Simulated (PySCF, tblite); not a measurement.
**C₄H₁₀GeSSe: geometry, infrared bands and NMR shifts**

Aim: predict the infrared bands and NMR shifts of C₄H₁₀GeSSe (`CCCC(=S)[Se][GeH3]`).

Computed with tblite 0.8.0 and PySCF 2.14.0, with density-fitted response routines of our own, on a single molecule in the gas phase. Atoms are numbered from 0 throughout.

### Step 1. The molecule as given

17 atoms, charge 0, multiplicity 1; geometry from: force field or distance geometry start.

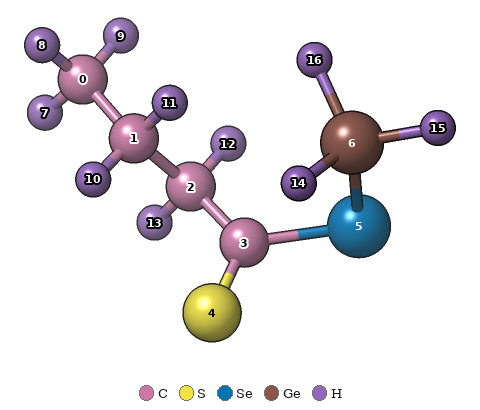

The starting geometry (carbon pink, sulfur yellow, selenium blue, germanium brown, hydrogen purple), atoms numbered; sticks join atoms by distance.

### Step 2. Geometry optimisation with GFN2-xTB

The job: settings as JSON, then the geometry in Å.

```
{"job": {"kind": "relax", "xc": "GFN2-xTB", "basis": "xTB"}, "charge": 0, "multiplicity": 1}
C     -2.164600     0.363300     1.226200
C     -1.112000    -0.247900     0.318100
C     -0.660100     0.725300    -0.764700
C      0.425400     0.158300    -1.636000
S      0.147300    -0.902800    -2.561300
Se     2.160700     0.971500    -1.641400
Ge     2.906800    -0.437900     0.092800
H     -3.063700     0.643500     0.635000
H     -2.468500    -0.369500     2.006900
H     -1.779800     1.273100     1.733000
H     -1.524500    -1.176700    -0.135500
H     -0.235600    -0.538300     0.953100
H     -0.301700     1.661800    -0.279700
H     -1.536500     1.003600    -1.405900
H      2.511200    -1.896700    -0.225700
H      4.443600    -0.329500     0.242300
H      2.245100    -0.006200     1.433000
```

Run with:

```
$ OMP_NUM_THREADS=1 python probes_run.py task.json out
```

One launch serves the whole session: the jobs run in the order shown.

The log of the run:

```text
step      E/eV     max force
  0    -597.60093   13.148
  1    -598.17721    5.614
  2    -598.54082    3.225
  3    -598.65639    2.565
  4    -598.71489    0.568
  5    -598.72777    0.331
  6    -598.74658    0.176
  7    -598.74849    0.165
  8    -598.75247    0.145
  9    -598.75451    0.128
 10    -598.75709    0.164
 11    -598.75917    0.159
 12    -598.76098    0.100
 13    -598.76198    0.067
 14    -598.76263    0.062
 15    -598.76326    0.072
 16    -598.76391    0.074
 17    -598.76447    0.067
 18    -598.76490    0.057
 19    -598.76524    0.043
 20    -598.76549    0.035
 21    -598.76565    0.032
 22    -598.76575    0.030
 23    -598.76586    0.027
 24    -598.76597    0.027
 25    -598.76606    0.025
 26    -598.76613    0.021
 27    -598.76619    0.024
 28    -598.76626    0.025
 29    -598.76634    0.024
 30    -598.76642    0.026
 31    -598.76652    0.022
 32    -598.76667    0.031
 33    -598.76687    0.044
 34    -598.76710    0.041
 35    -598.76730    0.033
 36    -598.76748    0.036
 37    -598.76770    0.038
 38    -598.76797    0.043
 39    -598.76824    0.038
 40    -598.76850    0.036
 41    -598.76877    0.044
 42    -598.76907    0.049
 43    -598.76938    0.041
 44    -598.76966    0.044
 45    -598.76994    0.044
 46    -598.77034    0.056
 47    -598.77106    0.077
 48    -598.77219    0.099
 49    -598.77370    0.115
 50    -598.77551    0.116
 51    -598.77745    0.127
 52    -598.77871    0.233
 53    -598.78083    0.173
 54    -598.78366    0.122
 55    -598.78811    0.123
 56    -598.79023    0.109
 57    -598.79349    0.145
 58    -598.79792    0.167
 59    -598.80215    0.126
 60    -598.80513    0.164
 61    -598.80705    0.160
 62    -598.80965    0.148
 63    -598.81199    0.129
 64    -598.81545    0.124
 65    -598.81874    0.155
 66    -598.82285    0.167
 67    -598.82589    0.124
 68    -598.82776    0.116
 69    -598.82912    0.086
 70    -598.83059    0.091
 71    -598.83250    0.136
 72    -598.83383    0.104
 73    -598.83528    0.090
 74    -598.83732    0.114
 75    -598.83841    0.120
 76    -598.84027    0.128
 77    -598.84146    0.129
 78    -598.84264    0.084
 79    -598.84373    0.079
 80    -598.84476    0.076
 81    -598.84581    0.075
 82    -598.84715    0.095
 83    -598.84883    0.111
 84    -598.85109    0.118
 85    -598.85322    0.108
 86    -598.85576    0.124
 87    -598.85905    0.152
 88    -598.86239    0.129
 89    -598.86494    0.132
 90    -598.86685    0.145
 91    -598.86838    0.119
 92    -598.87024    0.135
 93    -598.87289    0.146
 94    -598.87794    0.194
 95    -598.88118    0.171
 96    -598.88697    0.169
 97    -598.89306    0.178
 98    -598.89970    0.153
 99    -598.90504    0.205
100    -598.91087    0.180
101    -598.91860    0.184
102    -598.93140    0.247
103    -598.93966    0.242
104    -598.94745    0.242
105    -598.95472    0.161
106    -598.95922    0.175
107    -598.96394    0.224
108    -598.96928    0.147
109    -598.97494    0.183
110    -598.97905    0.225
111    -598.98405    0.219
112    -598.99147    0.188
113    -599.00123    0.318
114    -599.00952    0.302
115    -599.01360    0.286
116    -599.02254    0.685
117    -599.01711    0.472
118    -599.03601    0.132
119    -599.02964    0.795
120    -599.04391    0.166
121    -599.04870    0.149
122    -599.06650    0.267
123    -599.07776    0.241
124    -599.08333    0.183
125    -599.08603    0.136
126    -599.08909    0.157
127    -599.09382    0.122
128    -599.09812    0.154
129    -599.10105    0.155
130    -599.10350    0.112
131    -599.10573    0.077
132    -599.10640    0.069
133    -599.10709    0.047
134    -599.10754    0.047
135    -599.10808    0.057
136    -599.10876    0.067
137    -599.10946    0.068
138    -599.11006    0.047
139    -599.11049    0.042
140    -599.11076    0.035
141    -599.11091    0.025
142    -599.11104    0.022
143    -599.11119    0.032
144    -599.11136    0.037
145    -599.11152    0.031
146    -599.11165    0.026
147    -599.11174    0.023
148    -599.11181    0.014
149    -599.11185    0.014
150    -599.11190    0.014
151    -599.11196    0.019
152    -599.11204    0.022
153    -599.11212    0.022
154    -599.11218    0.016
155    -599.11223    0.016
156    -599.11228    0.022
157    -599.11236    0.029
158    -599.11246    0.029
159    -599.11259    0.027
160    -599.11273    0.033
161    -599.11291    0.038
162    -599.11316    0.049
163    -599.11354    0.071
164    -599.11416    0.079
165    -599.11510    0.090
166    -599.11639    0.093
167    -599.11799    0.111
168    -599.11908    0.065
169    -599.11478    0.347
170    -599.12027    0.079
171    -599.12077    0.060
172    -599.12155    0.062
173    -599.12247    0.097
174    -599.12311    0.066
175    -599.12408    0.051
176    -599.12489    0.070
177    -599.12546    0.057
178    -599.12595    0.061
179    -599.12634    0.088
180    -599.12677    0.057
181    -599.12709    0.049
182    -599.12732    0.023
183    -599.12740    0.021
184    -599.12750    0.020
185    -599.12758    0.033
186    -599.12766    0.027
187    -599.12777    0.030
188    -599.12789    0.025
189    -599.12802    0.028
190    -599.12812    0.024
191    -599.12822    0.019
192    -599.12830    0.018
193    -599.12841    0.023
194    -599.12853    0.027
195    -599.12869    0.027
196    -599.12888    0.033
197    -599.12903    0.027
198    -599.12925    0.045
199    -599.12941    0.030
200    -599.12959    0.027
201    -599.12971    0.024
202    -599.12983    0.032
203    -599.12998    0.027
204    -599.13012    0.025
205    -599.13025    0.025
206    -599.13034    0.017
207    -599.13040    0.016
208    -599.13047    0.015
209    -599.13055    0.021
210    -599.13064    0.023
211    -599.13072    0.018
212    -599.13078    0.017
213    -599.13082    0.016
214    -599.13085    0.013
215    -599.13089    0.013
216    -599.13094    0.014
217    -599.13101    0.019
218    -599.13109    0.022
219    -599.13120    0.027
220    -599.13135    0.030
221    -599.13153    0.028
222    -599.13173    0.026
223    -599.13190    0.021
224    -599.13201    0.018
225    -599.13207    0.015
226    -599.13210    0.012
227    -599.13211    0.008
```

The steps of the relaxation: (not every step is listed)

```tsv
step	energy from step 0 (eV)	largest force (eV/Å)
0	0.0000	13.1480
1	-0.5763	5.6138
2	-0.9399	3.2246
3	-1.0555	2.5650
4	-1.1140	0.5684
5	-1.1268	0.3315
6	-1.1457	0.1761
7	-1.1476	0.1649
8	-1.1515	0.1452
29	-1.1654	0.0241
50	-1.1746	0.1163
71	-1.2316	0.1363
92	-1.2693	0.1350
113	-1.4003	0.3181
134	-1.5066	0.0470
155	-1.5113	0.0156
176	-1.5240	0.0700
197	-1.5281	0.0270
218	-1.5302	0.0220
222	-1.5308	0.0260
223	-1.5310	0.0206
224	-1.5311	0.0181
225	-1.5311	0.0151
226	-1.5312	0.0118
227	-1.5312	0.0077
```

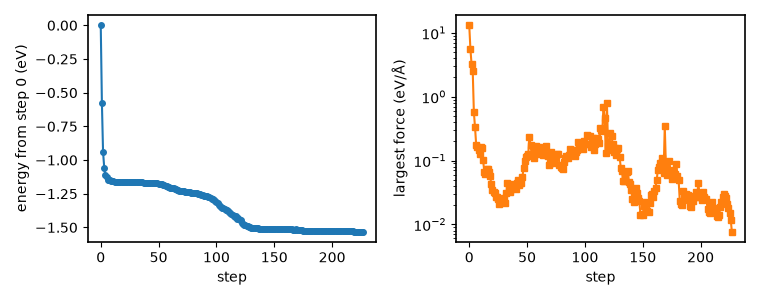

Energy and largest force along the relaxation.

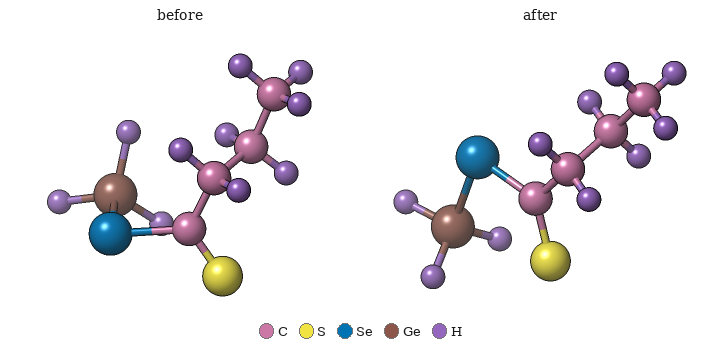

Before and after, at one scale.

Close pairs (by a distance rule), those that changed most:

```tsv
bond	before (Å)	after (Å)	change (Å)
C3–S4	1.435	1.631	+0.196
Ge6–H15	1.548	1.495	-0.053
Ge6–H16	1.556	1.505	-0.050
Ge6–H14	1.545	1.495	-0.050
C2–H13	1.121	1.092	-0.029
C1–H11	1.121	1.094	-0.026
C0–H8	1.113	1.087	-0.026
C0–H7	1.112	1.087	-0.024
```

The end geometry stands in the next job.

### Step 3. Harmonic vibrations with GFN2-xTB

The job: settings as JSON, then the geometry in Å.

```
{"job": {"kind": "ir", "xc": "GFN2-xTB", "basis": "xTB"}, "charge": 0, "multiplicity": 1}
C     -2.836837     0.638390     0.872170
C     -1.481996    -0.000874     0.606652
C     -0.716146     0.750004    -0.493106
C      0.615982     0.121112    -0.712484
S      0.885188    -0.960347    -1.902926
Se     1.965810     0.600220     0.530686
Ge     3.590371    -0.824689    -0.376103
H     -3.447323     0.628470    -0.027716
H     -3.362809     0.091398     1.650616
H     -2.717249     1.669680     1.195974
H     -1.615042    -1.039910     0.298760
H     -0.881982     0.007525     1.521715
H     -0.588758     1.792890    -0.185333
H     -1.288848     0.715887    -1.421709
H      3.153796    -2.251655    -0.283709
H      3.918025    -0.424091    -1.778245
H      4.800819    -0.619240     0.494846
```

The log of the run:

```text
mode    cm-1     km/mol
  1      29.9      0.34
  2      41.1      1.01
  3      73.1      0.17
  4     108.5      6.38
  5     148.0      0.90
  6     219.2      1.76
  7     230.5      0.20
  8     247.3      0.44
  9     269.7     13.35
 10     283.1      0.53
 11     339.0      0.98
 12     459.0     24.31
 13     469.1     26.60
 14     488.9     44.82
 15     558.2     21.55
 16     709.0    554.68
 17     784.9      1.79
 18     804.1     85.06
 19     836.4    115.79
 20     858.9     87.08
 21     924.4     16.83
 22     946.1     42.66
 23    1088.9      7.68
 24    1093.5     35.39
 25    1115.4     38.69
 26    1193.4     55.49
 27    1229.5     22.40
 28    1261.3      8.22
 29    1270.4      9.16
 30    1336.7      6.43
 31    1414.0      1.46
 32    1450.8      4.94
 33    1483.2      0.14
 34    1498.0      5.04
 35    1500.5      2.69
 36    1933.5    129.04
 37    2024.8    339.63
 38    2055.4    334.55
 39    2936.5     10.42
 40    2950.8     30.40
 41    2984.5     16.55
 42    2985.7     22.48
 43    3037.9     35.91
 44    3040.2     31.53
 45    3044.7     23.54
```

Which atoms move in the most intense modes:

```tsv
cm⁻¹	km/mol	atoms
709	554.7	H16 35 %, H14 31 %, H15 31 %
804	85.1	H14 42 %, H15 42 %, H16 14 %
836	115.8	H16 53 %, H15 23 %, H14 23 %
859	87.1	C3 18 %, C2 18 %, H12 13 %, S4 12 %
1193	55.5	C3 47 %, C2 12 %
1934	129.0	H16 64 %, H14 19 %, H15 17 %
2025	339.6	H16 35 %, H14 35 %, H15 28 %
2055	334.6	H15 53 %, H14 45 %
```

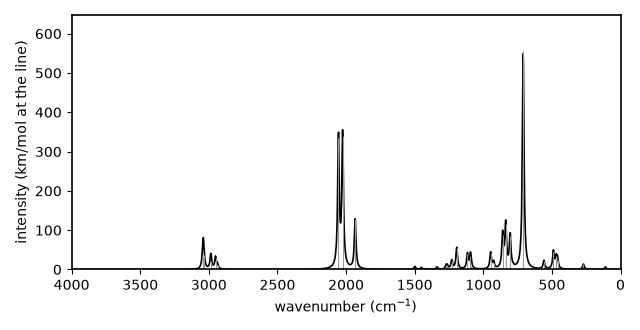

The infrared spectrum from these modes, unscaled. Lines are broadened to a width of 14 cm⁻¹ (Lorentzian).

### Step 4. NMR shieldings: PBE0/pcSseg-1

The job, as its differences from that of step 3:

```diff
@@ -1,2 +1,2 @@
-{"job": {"kind": "ir", "xc": "GFN2-xTB", "basis": "xTB"}, "charge": 0, "multiplicity": 1}
+{"job": {"kind": "nmr", "xc": "PBE0", "basis": "pcSseg-1"}, "charge": 0, "multiplicity": 1}
 C     -2.836837     0.638390     0.872170
```

Method: GIAO PBE0/pcSseg-1 NMR shielding, non-relativistic, gas phase.

The log of the run:

```text
coarse grid: 66504 points
cycle   1  E = -5033.7136597734  dE = -9.748e-01  |g| = 1.128e+00  |ddm| = 4.087e+00
cycle   2  E = -5033.6295601247  dE =  8.410e-02  |g| = 1.118e+00  |ddm| = 1.397e+00
cycle   3  E = -5033.7711604445  dE = -1.416e-01  |g| = 3.455e-01  |ddm| = 1.295e+00
cycle   4  E = -5033.8006009757  dE = -2.944e-02  |g| = 1.436e-01  |ddm| = 5.784e-01
cycle   5  E = -5033.8054485120  dE = -4.848e-03  |g| = 1.883e-02  |ddm| = 1.557e-01
cycle   6  E = -5033.8055245072  dE = -7.600e-05  |g| = 7.863e-03  |ddm| = 3.727e-02
cycle   7  E = -5033.8055435282  dE = -1.902e-05  |g| = 2.670e-03  |ddm| = 1.345e-02
cycle   8  E = -5033.8055447881  dE = -1.260e-06  |g| = 4.095e-04  |ddm| = 3.167e-03
final grid: 136416 points
cycle   9  E = -5033.8054854115  dE = -2.808e-08  |g| = 5.321e-04  |ddm| = 1.804e-03
cycle  10  E = -5033.8054853342  dE =  7.722e-08  |g| = 7.799e-04  |ddm| = 1.266e-03
cycle  11  E = -5033.8054854792  dE = -1.450e-07  |g| = 1.248e-04  |ddm| = 7.781e-04
cycle  12  E = -5033.8054854833  dE = -4.078e-09  |g| = 2.346e-05  |ddm| = 1.401e-04
cycle  13  E = -5033.8054854834  dE = -1.146e-10  |g| = 6.022e-06  |ddm| = 3.628e-05
converged SCF energy = -5033.8054854834

GIAO shielding tensors (ppm)
atom      isotropic    diamagn.    paramagn.     s11        s22        s33       span
  0 C      169.880     244.673     -74.793    160.119    161.925    187.595     27.477
  1 C      151.563     248.290     -96.727    139.267    146.293    169.130     29.863
  2 C      122.818     249.830    -127.012     92.173    113.869    162.413     70.240
  3 C      -91.572     260.933    -352.505   -241.509   -153.350    120.143    361.652
  4 S     -386.763    1058.910   -1445.673  -1317.194   -294.141    451.047   1768.241
  5 Se    1146.854    3000.257   -1853.403    141.469   1006.707   2292.386   2150.916
  6 Ge    1541.253    2754.479   -1213.226   1402.934   1586.119   1634.708    231.774
  7 H       30.651      28.119       2.532     26.131     28.891     36.931     10.799
  8 H       30.321      27.107       3.214     25.814     27.375     37.772     11.958
  9 H       30.677      28.450       2.227     26.243     29.328     36.459     10.216
 10 H       29.931      31.836      -1.905     25.353     30.869     33.572      8.219
 11 H       29.598      31.973      -2.376     24.165     30.533     34.095      9.930
 12 H       28.243      32.351      -4.107     24.557     29.043     31.130      6.573
 13 H       28.330      32.361      -4.032     24.453     29.402     31.134      6.681
 14 H       27.290      28.740      -1.450     20.267     22.459     39.145     18.877
 15 H       27.244      28.923      -1.679     20.227     22.097     39.407     19.179
 16 H       27.233      27.916      -0.683     20.386     21.498     39.814     19.428
```

Run time: 1.7 min. Hardware: 1 thread of Arm Neoverse V1, shared host; peak memory 1.1 GiB.

Shifts follow as δ = σ(reference) − σ, with reference shieldings (ppm) from runs at the same level and on the same kind of geometry: ¹H TMS 31.72, ¹³C TMS 186.9, ⁷⁷Se Me2Se 1758, ³³S CS2 504, ⁷³Ge GeMe4 1331. The references are single molecules in the gas phase. Atoms listed in one row are averaged.

```tsv
atoms	environment	σ (ppm)	δ (ppm)
C3	thiocarbonyl carbon	-91.6	278.5
C2	sp3 CH2	122.8	64.1
C1	sp3 CH2	151.6	35.4
C0	methyl carbon	169.9	17.0
H14, H15, H16	hydrogen on a germanium bonded to Se	27.26	4.46
H12, H13	hydrogen on an sp3 CH2	28.29	3.43
H10, H11	hydrogen on an sp3 CH2	29.76	1.95
H7, H8, H9	hydrogen on a methyl carbon	30.55	1.17
S4	thione sulfur	-387	890
Se5	selenium bonded to C, Ge	1147	611
Ge6	germanium bonded to Se, 3 H	1541	-210
```

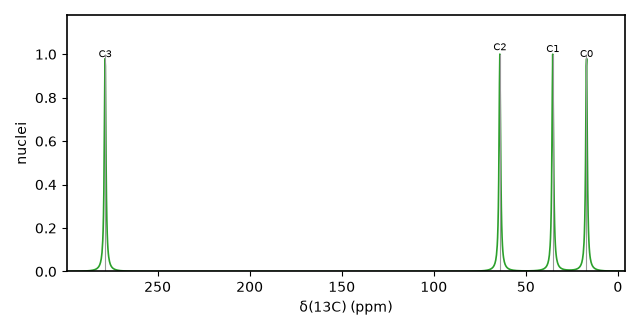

¹³C lines at the computed shifts, without couplings. Lines are broadened to a width of 1 ppm (Lorentzian).

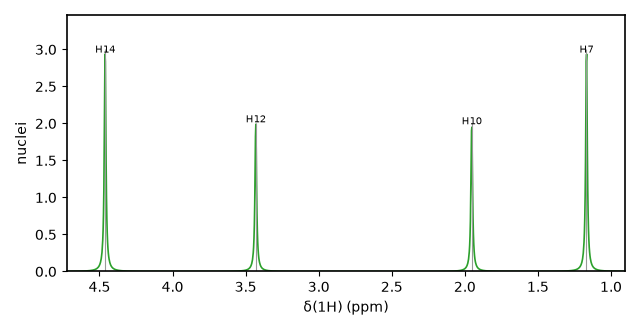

¹H lines at the computed shifts, without couplings. Lines are broadened to a width of 0.01 ppm (Lorentzian).

The run also stored atomic charges by several schemes (e):

```tsv
atoms	Mulliken	IAO	Hirshfeld	ESP fit
C0	-0.26	-0.42	-0.11	-0.38
C1	-0.28	-0.24	-0.06	0.25
C2	-0.10	-0.27	-0.08	-0.03
C3	-0.38	-0.18	0.02	-0.14
S4	-0.03	-0.09	-0.10	-0.14
Se5	-0.14	0.02	0.01	-0.09
Ge6	0.22	0.39	0.25	0.20
```

Hirshfeld charges:

C0 -0.11; C1 -0.06; C2 -0.08; C3 0.02; S4 -0.10; Se5 0.01; Ge6 0.25; H7 0.04; H8 0.05; H9 0.04; H10 0.04; H11 0.03; H12 0.04; H13 0.05; H14 -0.06; H15 -0.06; H16 -0.07

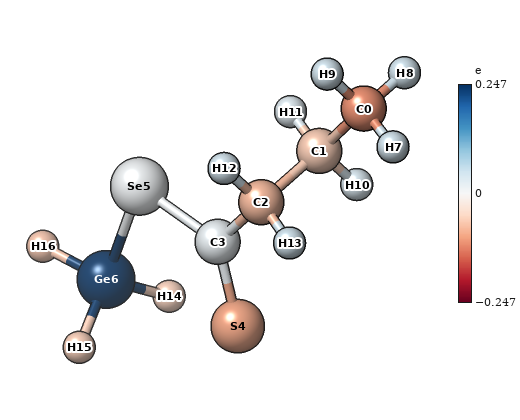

Hirshfeld charges, as colours on the atoms.

Mayer bond orders: C0–C1 1.07, C1–C2 1.00, C2–C3 0.98, C3–S4 1.76, C3–Se5 1.08, Se5–Ge6 0.86.

The fields below are evaluated on a grid from the run's orbitals.

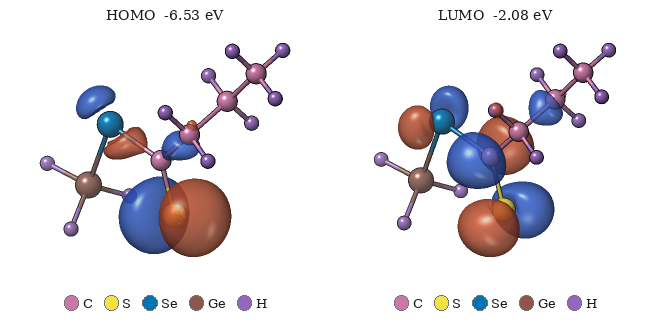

Frontier orbitals at PBE0/pcSseg-1; each surface holds 70 % of the orbital's density, blue and red mark the sign.

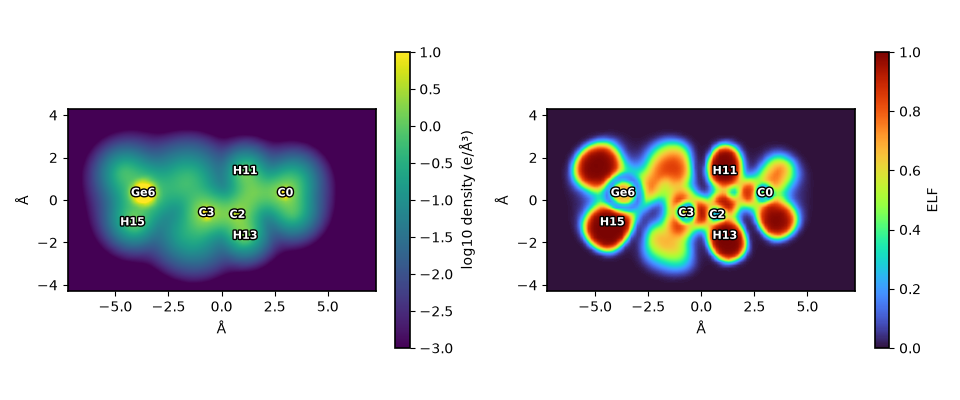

Density (left) and ELF (right) in a plane through or near 7 of the atoms.

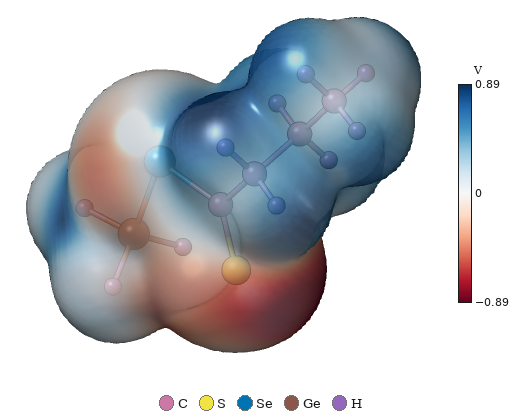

The potential that a unit positive charge feels on the 0.002 e/bohr³ surface, from -0.87 V near S4 to 0.89 V near H15.

### Step 5. Outcome

```
                                                              quantity                        value
                             strongest single infrared mode (GFN2-xTB)         709 cm⁻¹, 555 km/mol
                                          zero-point energy (GFN2-xTB)                76.9 kcal/mol
                                ¹³C shifts against TMS (PBE0/pcSseg-1)  278.5, 64.1, 35.4, 17.0 ppm
¹H shifts against TMS (PBE0/pcSseg-1, means over atoms taken as alike)   4.46, 3.43, 1.95, 1.17 ppm
                                ³³S shifts against CS2 (PBE0/pcSseg-1)                      890 ppm
                             ⁷⁷Se shifts against Me2Se (PBE0/pcSseg-1)                      611 ppm
                             ⁷³Ge shifts against GeMe4 (PBE0/pcSseg-1)                     -210 ppm
                                 surface potential, least and greatest           -0.87 V and 0.89 V
```

In words: Over 227 steps the energy fell by 1.531 eV; of the close pairs, C3–S4 changed most, 1.435 to 1.631 Å. No mode is imaginary among the 45: a minimum at this level. The strongest single mode, at 709 cm⁻¹, has its largest shares on H16, H14 and H15 (the list is cut at 3 atoms). GFN2-xTB is a fitted tight-binding method: band positions and strengths are rough. Its intensities can rank the bands wrongly. C3 (thiocarbonyl carbon) lies farthest downfield among carbon, at 278.5 ppm; low-lying n→π* states of the double bond to the heteroatom give a large paramagnetic term (-353 ppm). At PBE0/pcSseg-1: Shielding is most anisotropic at Se5 (span 2151 ppm, paramagnetic term -1853 ppm). At PBE0/pcSseg-1, counted by nearest atom on the grid, the HOMO lies on S4 73 %; Se5 10 %, the LUMO on C3 42 %; S4 34 %. Spin-orbit coupling is left out, which matters for shieldings and couplings at and beside the heavy atoms.
